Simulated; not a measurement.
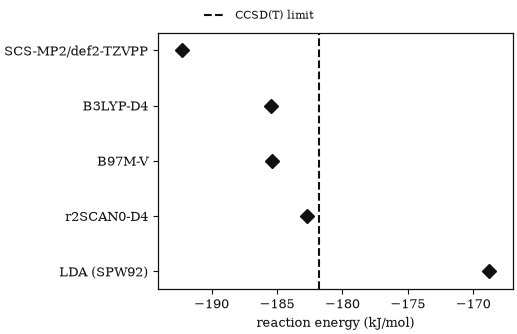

Electronic reaction energy of AlBH₄O (O[BH][AlH2]) + C₂H₆O (CCO) → C₂H₇AlO (CC[O][AlH2]) + BH₃O (BO) (SMILES in brackets) at several levels (functionals in def2-TZVPP unless a basis is named), isolated molecules at PBE0-D4 triple-zeta geometries, minima by their frequencies, no zero-point or thermal terms. The line is frozen-core CCSD(T) at the basis limit (MP2 extrapolated from triple and quadruple zeta, plus CCSD(T) less MP2 in a smaller set). The distance of SCS-MP2/def2-TZVPP to the limit includes basis error.

What range do the values span, the line included?

From −192.2 kJ/mol (SCS-MP2/def2-TZVPP) to −168.8 kJ/mol (LDA (SPW92)).

Which level comes closest to the line (CCSD(T) limit), and which misses most?

Closest r2SCAN0-D4 (−182.7 kJ/mol), against −181.8 kJ/mol; farthest LDA (SPW92) (−168.8 kJ/mol).

Caveats: one conformer of each flexible molecule.
